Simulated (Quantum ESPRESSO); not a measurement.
# Bands of black phosphorene, 1 layer along high-symmetry lines

Black phosphorene, 1 layer, with a = 4.621 Å and b = 3.301 Å in the plane. The bands below were calculated in Quantum ESPRESSO with the PBE functional. Dots are the computed points. Zero is the top of the valence band.

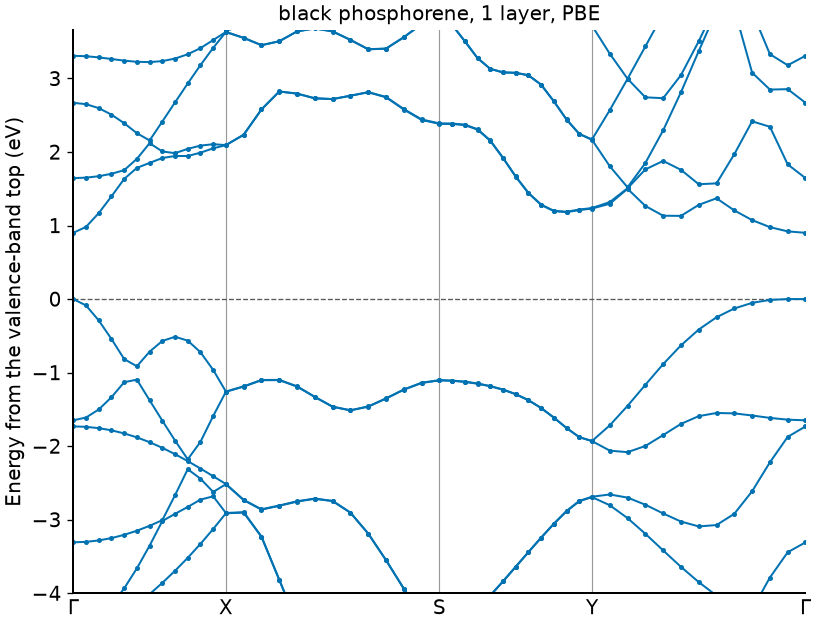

## Questions

1. Where on the path is the highest filled state?
2. Where does the lowest empty state lie?
3. Is the gap on this path direct, and how large is it?

## Answers

1. At Γ.
2. At Γ.
3. Direct, 0.90 eV.

Gaps from PBE tend to fall short of measured ones, often by a third or more.

Wall times in the study that this comes from, which may hold more runs than are used here (Quantum ESPRESSO's pw.x, PBE, P, 4 atoms, cutoff 40 Ry), all on 4 MPI ranks of Intel Xeon at 2.70GHz, shared host:

| run | k-mesh | wall time |
| --- | --- | --- |
| SCF | 8×10×1 | 26 s |
| bands at fixed density | – | 47 s |

Each time is that of one step. Some steps read the files of earlier runs, which need not all be listed here.

[This study's Quantum ESPRESSO runs used version 7.5.]
